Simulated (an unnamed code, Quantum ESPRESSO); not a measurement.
# 1T-PtS2, 1 layer against a metal electrode: the electrode's level over the Fermi level at a withheld member of a series

**Set-up.** Quantum ESPRESSO 7.5, PBE, GBRV ultrasoft. The slab is relaxed neutral under PBE-D3(BJ), then held. ESM with bc3: vacuum below and a metal electrode about 6 Å above the top atoms. Fermi-Dirac smearing of 0.004 Ry and a dense mesh. Charges are set per cell from the starting area. The series steps the charge of the slab (positive: electrons removed).

| charge of the slab | electrode's level over the Fermi level (eV) |
| --- | --- |
| 1 ×10¹³ e/cm² | 7.041 |
| 2 ×10¹³ e/cm² | 7.953 |
| 3 ×10¹³ e/cm² | 8.852 |
| 4.5 ×10¹³ e/cm² | 10.196 |
| 6 ×10¹³ e/cm² | 11.536 |
| 7 ×10¹³ e/cm² | 12.430 |

**Question.** What is the electrode's level over the Fermi level at 8 ×10¹³ e/cm²?

**Worked estimate.** The rows at 6 ×10¹³ e/cm² and 7 ×10¹³ e/cm² give a slope of (12.430 − (11.536))/(7 − (6)) = 0.894, so a straight line gives 13.324 eV. A parabola through these and the row at 4.5 ×10¹³ e/cm² gives 13.325 eV.

**The withheld run.** 13.325 eV. The line misses by −0.001 and the parabola by 0.000 eV. Both misses are under 5 % of the step from the nearer row.

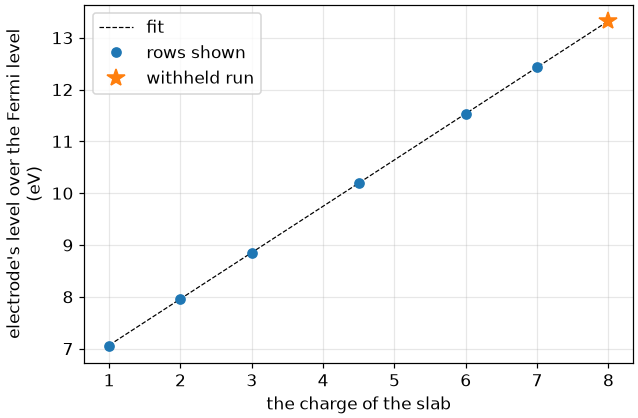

The rows shown, the fit and the withheld run.

**Limits.** Vacuum fills the gap; ions don't answer the charge; added electrons can spill towards the electrode at the most negative charges. Charges count on the starting cell, which the relaxation changed by some per cent. Members without a usable value, or on the other side of zero field or charge, are not listed.

Measured cost of this study's runs, whether or not they are used above (Quantum ESPRESSO's pw.x, SCF, PBE, PtS2, 3 atoms, k-mesh 24×24×1, cutoff 40 Ry): 10 runs, 80 s to 2.5 min each, on 4 MPI ranks of Arm Neoverse V2, shared host.
